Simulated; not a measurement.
# CO on Ru(0001): the work function

The potential energy of an electron, averaged over planes parallel to the surface, for a clean slab of Ru(0001) and one with CO on its upper face (PBE). Zero is each slab's Fermi level.

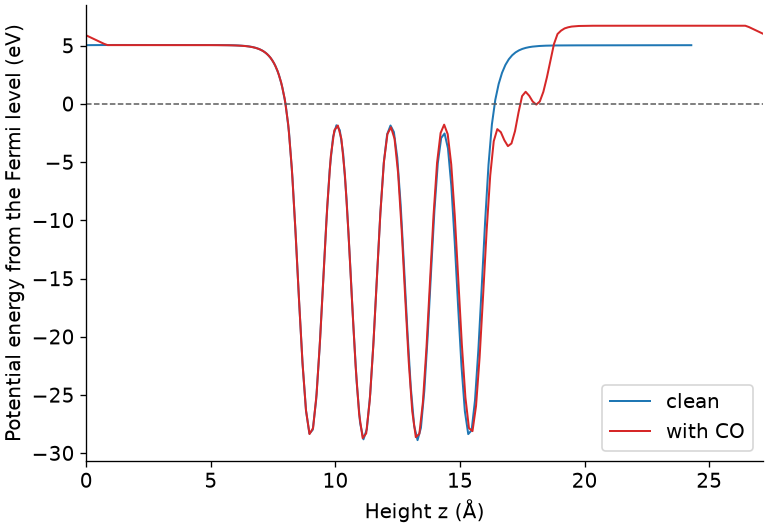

The layer holds 0.5 CO for each atom of the metal's top layer. CO raises the work function of the covered face from 5.03 to 6.71 eV; the bare lower face of the same slab stays at 5.05 eV. A rise means that the layer carries a dipole with its negative end outwards. The slopes at the cell's edges are the counter-step of the dipole correction.

Unless a measurement is named, the values are calculated.

What the underlying runs cost (PBE, cutoff 420 eV), all on 4 threads of Arm Neoverse V1, shared host:

| run | formula | atoms | k-mesh | wall time |
| --- | --- | --- | --- | --- |
| relaxation of atoms | Ru | 4 | 13×13×1 | 11 s |
| relaxation of atoms and DOS | Ru8CO | 20 | 7×7×1 | 16 min |
